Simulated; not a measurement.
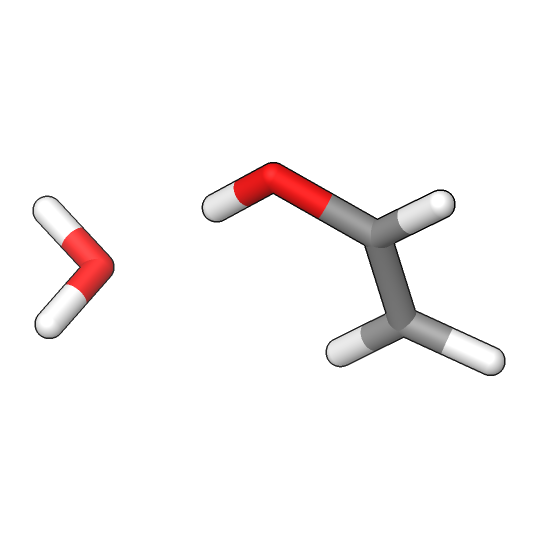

(Drawn from a calculation with the program.)

A stick model of a molecule. Colours: hydrogen white, carbon grey, oxygen red.

Describe the molecule.

It has 10 atoms: 2 carbon, 6 hydrogen and 2 oxygen (C2H6O2). Judged by distances it falls into 2 fragments: H2O, C2H4O. The point group is C1. Coordination: 2 C trigonal planar; 2 O bent.

Time and hardware: the PBE0-D4/def2-TZVP run behind this (10 atoms in its input) took 55 s of wall time on 4 threads (processor not recorded). The program was a development build.
